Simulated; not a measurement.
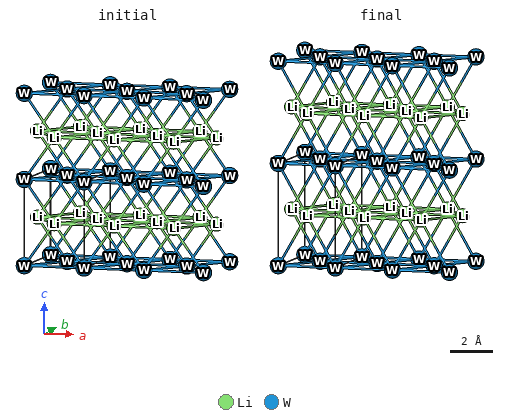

The structure of solid LiW (a generated structure, set up in Cmmm) (coarse preliminary run) before (left) and after (right) a relaxation, at one scale.

A ball-and-stick model of the conventional cell (2 times the calculation's cell), repeated 3 × 1 × 2 with one cell outlined, seen slightly off an axis. Lengths and directions refer to the drawn axes.

Computed with an electronic-structure code, DFT PBE, scalar-relativistic, plane waves, PAW. Settings: plane-wave cutoff 420 eV; k-point mesh 8 × 8 × 4; occupations gaussian; smearing width 0.1 eV; no spin polarisation; cell and atoms relaxed; force threshold 0.04 eV/Å; at most 70 steps.

What changed between the two?

The energy falls by 201 meV per atom in 6 accepted moves (8 points after the start). All forces vanish by symmetry, so only the cell relaxes. The pressure goes from 8.30 to 0.00 GPa. At 2 points the geometry stayed and the basis and grid were re-selected for the new cell (energy shift of 2.1 meV per atom at most each time). The atoms keep their places relative to the cell (all moves are under 0.005 Å). The volume changes by +14.6 %, with a 3.023 → 2.887 Å (−4.5 %), b 4.336 → 4.389 Å (+1.2 %), c 4.208 → 4.990 Å (+18.6 %). Near-neighbour distances that change, for instance: Li–W 2.591 → 2.883 Å, W–W 3.023 → 2.887 Å, Li–Li 3.023 → 2.887 Å, Li–Li 2.643 → 2.627 Å. The space group stays Cmmm (No. 65). Cost: 13 s on 1 thread of Arm Neoverse V2 (shared host), peak memory 0.3 GiB.

Limits of the set-up: the k-point mesh may be coarse for a cell with partly filled bands.
